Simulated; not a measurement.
Geometry relaxation of Ga₄₆Ti₂O₇₂ (part 1 of 3)

- system: Ga₄₆Ti₂O₇₂ (defect cell, 120 atoms in the cell)
- method: DFT, PBEsol, PAW, plane waves

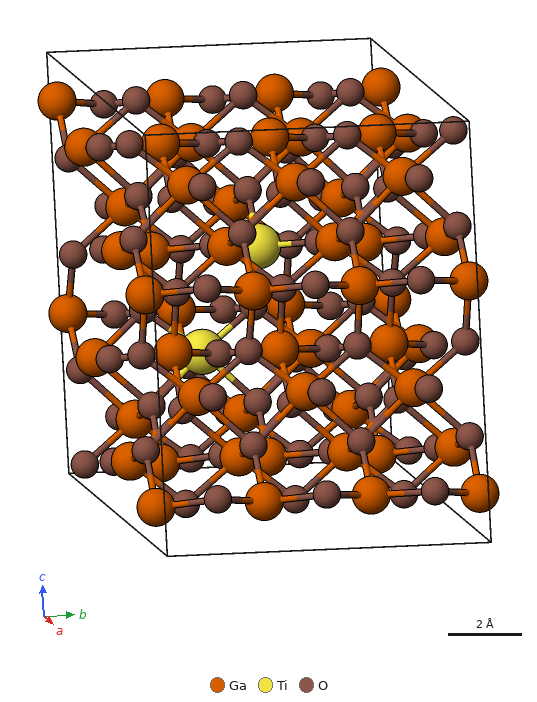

Figure 1. The starting structure (ball-and-stick view of the cell of the calculation, seen slightly off an axis). An atom can appear more than once, as a periodic image.

Input
```yaml
crystal:
  lattice:
    - [12.277475, 0.000000, 0.000875]
    - [0.000000, 9.141769, 0.000000]
    - [-2.757181, 0.000000, 11.289146]
  atoms:
    - { symbol: Ga, position: [0.410430, 0.165303, 0.100283] }
    - { symbol: Ga, position: [0.409823, 0.170928, 0.602884] }
    - { symbol: Ga, position: [0.406026, 0.497844, 0.103156] }
    - { symbol: Ga, position: [0.408986, 0.835181, 0.098271] }
    - { symbol: Ga, position: [0.407184, 0.830123, 0.601190] }
    - { symbol: Ga, position: [0.162355, 0.165963, 0.155460] }
    - { symbol: Ga, position: [0.158849, 0.169497, 0.658745] }
    - { symbol: Ga, position: [0.160820, 0.497913, 0.158028] }
    - { symbol: Ga, position: [0.159368, 0.500064, 0.654735] }
    - { symbol: Ga, position: [0.156773, 0.833534, 0.155660] }
    - { symbol: Ga, position: [0.157190, 0.834648, 0.657460] }
    - { symbol: Ga, position: [0.089414, 0.997011, 0.397658] }
    - { symbol: Ga, position: [0.092072, 0.997341, 0.902576] }
    - { symbol: Ga, position: [0.090660, 0.331515, 0.395992] }
    - { symbol: Ga, position: [0.091675, 0.329873, 0.897481] }
    - { symbol: Ga, position: [0.090710, 0.668778, 0.397954] }
    - { symbol: Ga, position: [0.090944, 0.668441, 0.898695] }
    - { symbol: Ga, position: [0.909816, 0.999282, 0.098764] }
    - { symbol: Ga, position: [0.907172, 0.000420, 0.602454] }
    - { symbol: Ga, position: [0.907180, 0.334465, 0.100776] }
    - { symbol: Ga, position: [0.909698, 0.334065, 0.601168] }
    - { symbol: Ga, position: [0.905888, 0.665448, 0.104881] }
    - { symbol: Ga, position: [0.907653, 0.663351, 0.602626] }
    - { symbol: Ga, position: [0.656152, 0.000911, 0.158236] }
    - { symbol: Ga, position: [0.658392, 0.004717, 0.658509] }
    - { symbol: Ga, position: [0.657202, 0.336396, 0.157652] }
    - { symbol: Ga, position: [0.658537, 0.331782, 0.657880] }
    - { symbol: Ga, position: [0.659048, 0.668289, 0.158841] }
    - { symbol: Ga, position: [0.663802, 0.664279, 0.658806] }
    - { symbol: Ga, position: [0.343123, 0.999811, 0.342541] }
    - { symbol: Ga, position: [0.339601, 0.000100, 0.841663] }
    - { symbol: Ga, position: [0.338528, 0.332486, 0.841517] }
    - { symbol: Ga, position: [0.338969, 0.667963, 0.341754] }
    - { symbol: Ga, position: [0.339447, 0.670337, 0.843386] }
    - { symbol: Ga, position: [0.593921, 0.168988, 0.399793] }
    - { symbol: Ga, position: [0.588878, 0.165524, 0.894971] }
    - { symbol: Ga, position: [0.590258, 0.498687, 0.394161] }
    - { symbol: Ga, position: [0.592993, 0.501391, 0.899210] }
    - { symbol: Ga, position: [0.590879, 0.835828, 0.398107] }
    - { symbol: Ga, position: [0.594241, 0.832328, 0.897932] }
    - { symbol: Ga, position: [0.837075, 0.165566, 0.342015] }
    - { symbol: Ga, position: [0.837812, 0.166189, 0.843834] }
    - { symbol: Ga, position: [0.841271, 0.497104, 0.343370] }
    - { symbol: Ga, position: [0.838747, 0.500150, 0.840383] }
    - { symbol: Ga, position: [0.838910, 0.832793, 0.341036] }
    - { symbol: Ga, position: [0.842895, 0.830370, 0.843781] }
    - { symbol: Ti, position: [0.409565, 0.501474, 0.603816] }
    - { symbol: Ti, position: [0.341400, 0.331584, 0.345042] }
    - { symbol: O, position: [0.333565, 0.158200, 0.448115] }
    - { symbol: O, position: [0.337738, 0.169501, 0.946671] }
    - { symbol: O, position: [0.334498, 0.498673, 0.445987] }
    - { symbol: O, position: [0.337322, 0.500291, 0.948136] }
    - { symbol: O, position: [0.335133, 0.831279, 0.447141] }
    - { symbol: O, position: [0.334389, 0.831888, 0.943433] }
    - { symbol: O, position: [0.327915, 0.170465, 0.219528] }
    - { symbol: O, position: [0.325872, 0.164412, 0.717098] }
    - { symbol: O, position: [0.328049, 0.497961, 0.217884] }
    - { symbol: O, position: [0.326049, 0.501847, 0.720171] }
    - { symbol: O, position: [0.328997, 0.840478, 0.218860] }
    - { symbol: O, position: [0.327206, 0.833888, 0.716938] }
    - { symbol: O, position: [0.006821, 0.164338, 0.373393] }
    - { symbol: O, position: [0.004722, 0.166244, 0.872143] }
    - { symbol: O, position: [0.003306, 0.501633, 0.373306] }
    - { symbol: O, position: [0.004680, 0.501446, 0.872187] }
    - { symbol: O, position: [0.002037, 0.831972, 0.370799] }
    - { symbol: O, position: [0.005977, 0.835213, 0.870962] }
    - { symbol: O, position: [0.166255, 0.002666, 0.054001] }
    - { symbol: O, position: [0.165392, 0.000714, 0.552213] }
    - { symbol: O, position: [0.163551, 0.330232, 0.057240] }
    - { symbol: O, position: [0.166516, 0.333228, 0.554229] }
    - { symbol: O, position: [0.169271, 0.665648, 0.057415] }
    - { symbol: O, position: [0.163796, 0.667232, 0.553336] }
    - { symbol: O, position: [0.836631, 0.000127, 0.445335] }
    - { symbol: O, position: [0.833890, 0.998260, 0.945622] }
    - { symbol: O, position: [0.833128, 0.331828, 0.443889] }
    - { symbol: O, position: [0.834286, 0.334977, 0.941275] }
    - { symbol: O, position: [0.837578, 0.666784, 0.446711] }
    - { symbol: O, position: [0.836899, 0.669419, 0.945696] }
    - { symbol: O, position: [0.173020, 0.001801, 0.279818] }
    - { symbol: O, position: [0.169354, 0.001394, 0.781810] }
    - { symbol: O, position: [0.173141, 0.330780, 0.280848] }
    - { symbol: O, position: [0.175607, 0.331247, 0.781854] }
    - { symbol: O, position: [0.177772, 0.666225, 0.286386] }
    - { symbol: O, position: [0.173849, 0.671866, 0.781262] }
    - { symbol: O, position: [0.827573, 0.000707, 0.217659] }
    - { symbol: O, position: [0.825618, 0.997479, 0.717164] }
    - { symbol: O, position: [0.827720, 0.333223, 0.218271] }
    - { symbol: O, position: [0.827527, 0.332830, 0.721858] }
    - { symbol: O, position: [0.827747, 0.665763, 0.216974] }
    - { symbol: O, position: [0.829555, 0.665916, 0.716078] }
    - { symbol: O, position: [0.497274, 0.996229, 0.125955] }
    - { symbol: O, position: [0.496153, 0.998781, 0.629433] }
    - { symbol: O, position: [0.493655, 0.332832, 0.130169] }
    - { symbol: O, position: [0.498860, 0.337395, 0.629263] }
    - { symbol: O, position: [0.495822, 0.671279, 0.127714] }
    - { symbol: O, position: [0.496225, 0.662888, 0.626329] }
    - { symbol: O, position: [0.500907, 0.999445, 0.370307] }
    - { symbol: O, position: [0.504408, 0.001891, 0.873695] }
    - { symbol: O, position: [0.505793, 0.333693, 0.373312] }
    - { symbol: O, position: [0.502394, 0.333279, 0.871709] }
    - { symbol: O, position: [0.501611, 0.672263, 0.373398] }
    - { symbol: O, position: [0.506517, 0.665675, 0.874608] }
    - { symbol: O, position: [0.665612, 0.162657, 0.053296] }
    - { symbol: O, position: [0.668186, 0.166966, 0.556012] }
    - { symbol: O, position: [0.663175, 0.501479, 0.052537] }
    - { symbol: O, position: [0.668200, 0.494327, 0.555032] }
    - { symbol: O, position: [0.669010, 0.835341, 0.054751] }
    - { symbol: O, position: [0.668674, 0.833734, 0.557035] }
    - { symbol: O, position: [0.673979, 0.164252, 0.277793] }
    - { symbol: O, position: [0.671188, 0.166147, 0.778808] }
    - { symbol: O, position: [0.675629, 0.499610, 0.281956] }
    - { symbol: O, position: [0.672459, 0.501547, 0.780140] }
    - { symbol: O, position: [0.670363, 0.830146, 0.280100] }
    - { symbol: O, position: [0.675382, 0.831611, 0.782187] }
    - { symbol: O, position: [0.995930, 0.166206, 0.129110] }
    - { symbol: O, position: [0.997090, 0.166566, 0.629524] }
    - { symbol: O, position: [0.998111, 0.502164, 0.129853] }
    - { symbol: O, position: [0.994819, 0.501639, 0.627028] }
    - { symbol: O, position: [0.996695, 0.836275, 0.126310] }
    - { symbol: O, position: [0.998298, 0.826431, 0.628082] }
  symmetry: { detect: false }
kpoints:
  mp_grid: { grid: [1, 1, 1], shift: [0.25, 0.25, 0.25] }
hamiltonian:
  xc: pbesol
scf:
  occupations: { method: fermi_dirac, width: 0.01 }
relax:
  f_tol: 0.03
  max_steps: 80
  escape_saddle: false
  adjacent_minimum: "off"
output:
  forces: true
  eigenvalues: true
  populations: true
```

Run on 1 × NVIDIA H100 80GB HBM3, 4 threads of AMD EPYC, 65 GiB of memory available, shared host.

Command:
```bash
dft run in.yaml --threads 4 --pin off --max-ram 61750MiB --runs-dir r --events-out ev --progress --plain --backend cuda --devices 0, --max-vram 37GiB
```

Output
```
Pseudopotentials: kind: paw
Functional definition: PBEsol
  exchange = pbesol_x
  correlation = pbesol_c
Crystal: 120 atoms, lattice volume = 1267.091 Å³
Basis set: ecut = 420 eV, 24771 PW (Γ), exchange–correlation on 180×128×160 points (8 copies of the dense FFT grid, shifted against one another)
Bands: 647, of which v1, the nominal top of the filled ones, is band 527 counted from 1 (526 counted from 0)
Symmetry: 1 space group operations
k-points: 1
Non-local potential: Ga, projectors of the file, l = 0: 2, l = 1: 2, l = 2: 3, l = 3: 1
Non-local potential: Ti, projectors of the file, l = 0: 3, l = 1: 2, l = 2: 3, l = 3: 1
Non-local potential: O, projectors of the file, l = 0: 2, l = 1: 2, l = 2: 1
PAW form: soft (Blöchl's): semilocal exchange-correlation on the pseudo side does not see the compensation charge
PAW frozen core: Ga, regenerated for the run's functional, and the local potential with it (the file was generated under x = pbe(κ = 0.804, μ = 0.2195149727645171), c = pbe(β = 0.06672455060314922))
PAW frozen core: Ti, regenerated for the run's functional, and the local potential with it (the file was generated under x = pbe(κ = 0.804, μ = 0.2195149727645171), c = pbe(β = 0.06672455060314922))
PAW frozen core: O, regenerated for the run's functional, and the local potential with it (the file was generated under x = pbe(κ = 0.804, μ = 0.2195149727645171), c = pbe(β = 0.06672455060314922))
PAW one-centre angular grid: Ga, 590 points (default); XC on 64 Gauss nodes
PAW one-centre angular grid: Ti, 590 points (default); XC on 64 Gauss nodes
PAW one-centre angular grid: O, 110 points (default); XC on 64 Gauss nodes
Initial density: superposition of atomic densities (neutral atoms: chi_scale 0, normalization atom), corrected by the library's trained network
Initial wavefunctions: pseudopotential atomic-orbital guess
Functional: x = pbesol(κ = 0.804, μ = 0.12345679012345678), c = pbesol(β = 0.046)
SCF iter   1: F=—  HF=-217566.963612 eV  |F-HF|=—  |Δ(HF+E_count)|=         —  Δρ=2.69e-2  dr2=1.30e1  ethr=1.77e-3  ⟨swp⟩=6.0  Hψ=2724  notcnv=0
preconditioner: auto → Resta (q_TF=auto, 2.646 Å⁻¹)  ε∞=4.9  [insulator: Δε(μ)=0.158 eV  Ē_g=17.015 eV  σ=0.010 eV  W_gap=1.00  n_scr=386 (ndim 8)  ℏωp=33.6 eV  f_vac=0.013  D(μ)=0.15/eV (n_scr^D=0)  ε∞_Penn≈4.9]
SCF iter   2: F=—  HF=-217567.683965 eV  |F-HF|=—  |Δ(HF+E_count)|=   7.20e-1  Δρ=2.22e-2  dr2=1.20e1  ethr=1.23e-3  ⟨swp⟩=2.0  Hψ=1279  notcnv=0  defer=112
SCF iter   3: F=—  HF=-217566.036544 eV  |F-HF|=—  |Δ(HF+E_count)|=    1.65e0  Δρ=2.65e-2  dr2=1.69e1  ethr=1.13e-3  ⟨swp⟩=2.0  Hψ=1279  notcnv=0  defer=112
SCF iter   4: F=—  HF=-217565.664364 eV  |F-HF|=—  |Δ(HF+E_count)|=   3.72e-1  Δρ=1.25e-2  dr2=4.15e0  ethr=1.13e-3  ⟨swp⟩=3.0  Hψ=551  notcnv=0  defer=112
SCF iter   5: F=—  HF=-217565.906578 eV  |F-HF|=—  |Δ(HF+E_count)|=   2.42e-1  Δρ=2.10e-2  dr2=1.06e1  ethr=3.94e-4  ⟨swp⟩=3.0  Hψ=1294  notcnv=0  defer=109  recentre
SCF iter   6: F=—  HF=-217565.437215 eV  |F-HF|=—  |Δ(HF+E_count)|=   4.69e-1  Δρ=6.19e-3  dr2=4.94e-1  ethr=3.94e-4  ⟨swp⟩=3.0  Hψ=552  notcnv=0  defer=109
SCF iter   7: F=—  HF=-217565.448640 eV  |F-HF|=—  |Δ(HF+E_count)|=   1.14e-2  Δρ=8.00e-3  dr2=1.98e0  ethr=4.69e-5  ⟨swp⟩=3.0  Hψ=1280  notcnv=0  defer=113  recentre
SCF iter   8: F=—  HF=-217565.450277 eV  |F-HF|=—  |Δ(HF+E_count)|=   1.64e-3  Δρ=1.12e-2  dr2=2.65e0  ethr=4.69e-5  ⟨swp⟩=3.0  Hψ=1067  notcnv=0  defer=113
SCF iter   9: F=—  HF=-217565.429413 eV  |F-HF|=—  |Δ(HF+E_count)|=   2.09e-2  Δρ=8.34e-3  dr2=1.67e0  ethr=4.69e-5  ⟨swp⟩=2.0  Hψ=538  notcnv=0  defer=113
SCF iter  10: F=—  HF=-217565.417342 eV  |F-HF|=—  |Δ(HF+E_count)|=   1.21e-2  Δρ=3.60e-3  dr2=2.33e-1  ethr=4.69e-5  ⟨swp⟩=2.0  Hψ=542  notcnv=0  defer=113
SCF iter  11: F=—  HF=-217565.425273 eV  |F-HF|=—  |Δ(HF+E_count)|=   7.93e-3  Δρ=5.90e-3  dr2=9.61e-1  ethr=2.21e-5  ⟨swp⟩=2.0  Hψ=542  notcnv=0  defer=113  recentre
SCF iter  12: F=—  HF=-217565.432557 eV  |F-HF|=—  |Δ(HF+E_count)|=   7.28e-3  Δρ=7.20e-3  dr2=1.40e0  ethr=2.21e-5  ⟨swp⟩=3.0  Hψ=757  notcnv=0  defer=109
SCF iter  13: F=—  HF=-217565.430850 eV  |F-HF|=—  |Δ(HF+E_count)|=   1.71e-3  Δρ=6.10e-3  dr2=6.31e-1  ethr=2.21e-5  ⟨swp⟩=2.0  Hψ=1075  notcnv=0  defer=109
SCF iter  14: F=—  HF=-217565.406619 eV  |F-HF|=—  |Δ(HF+E_count)|=   2.42e-2  Δρ=1.98e-3  dr2=8.89e-2  ethr=2.21e-5  ⟨swp⟩=2.0  Hψ=1075  notcnv=0  defer=109
SCF iter  15: F=—  HF=-217565.405695 eV  |F-HF|=—  |Δ(HF+E_count)|=   9.24e-4  Δρ=6.84e-4  dr2=8.93e-3  ethr=8.43e-6  ⟨swp⟩=2.0  Hψ=550  notcnv=0  defer=109
SCF iter  16: F=—  HF=-217565.402703 eV  |F-HF|=—  |Δ(HF+E_count)|=   2.99e-3  Δρ=5.36e-4  dr2=5.82e-3  ethr=8.48e-7  ⟨swp⟩=1.0  Hψ=647  notcnv=0  defer=109
SCF iter  17: F=—  HF=-217565.402621 eV  |F-HF|=—  |Δ(HF+E_count)|=   8.21e-5  Δρ=1.58e-4  dr2=4.29e-4  ethr=5.52e-7  ⟨swp⟩=1.0  Hψ=538  notcnv=0  defer=109
SCF iter  18: F=—  HF=-217565.402616 eV  |F-HF|=—  |Δ(HF+E_count)|=   4.36e-6  Δρ=1.41e-4  dr2=4.19e-4  ethr=4.07e-8  ⟨swp⟩=1.0  Hψ=538  notcnv=0  defer=109
SCF iter  19: F=-217565.402602 eV  HF=-217565.402610 eV  |F-HF|=8.09e-6  |Δ(HF+E_count)|=   5.86e-6  Δρ=2.05e-5  dr2=9.00e-6  ethr=2.13e-9  ⟨swp⟩=9.0  Hψ=3076  notcnv=0
SCF 1 converged in 19 iterations: F = -217565.402602 eV  dr2 = 9.00e-6
relax step   1: F+E_penalty+E_count = -217565.40260234 eV  Δ(F+E_penalty+E_count) = +0.000e0 eV  max|allowed force component| = 1.462e0 eV/Å  Δτ_max = 0.0000 Å  (19 SCF iters, dr2 threshold 2.25e-5 eV, accepted)
Initial density: handed on by an earlier stage of this run
Initial wavefunctions: those handed on with the density
preconditioner: auto → Resta (q_TF=auto, 2.646 Å⁻¹)  ε∞=4.9  [insulator: Δε(μ)=0.104 eV  Ē_g=17.112 eV  σ=0.010 eV  W_gap=0.99  n_scr=386 (ndim 8)  ℏωp=33.6 eV  f_vac=0.009  D(μ)=2.16/eV (n_scr^D=2)  ε∞_Penn≈4.9]
relax step   2: F+E_penalty+E_count = -217566.51514045 eV  Δ(F+E_penalty+E_count) = -1.113e0 eV  max|allowed force component| = 8.173e-1 eV/Å  Δτ_max = 0.0533 Å  (8 SCF iters, dr2 threshold 1.00e-4 eV, accepted)
preconditioner: auto → Resta (q_TF=auto, 2.646 Å⁻¹)  ε∞=4.9  [insulator: Δε(μ)=0.160 eV  Ē_g=17.118 eV  σ=0.010 eV  W_gap=1.00  n_scr=386 (ndim 8)  ℏωp=33.6 eV  f_vac=0.009  D(μ)=0.13/eV (n_scr^D=0)  ε∞_Penn≈4.9]
```

Cost: the PBEsol relaxation behind this (120 atoms in its input) took 36 s of wall time on one NVIDIA H100 GPU, with 4 threads of AMD EPYC 7R13. The machine was shared, and the program was a development build.
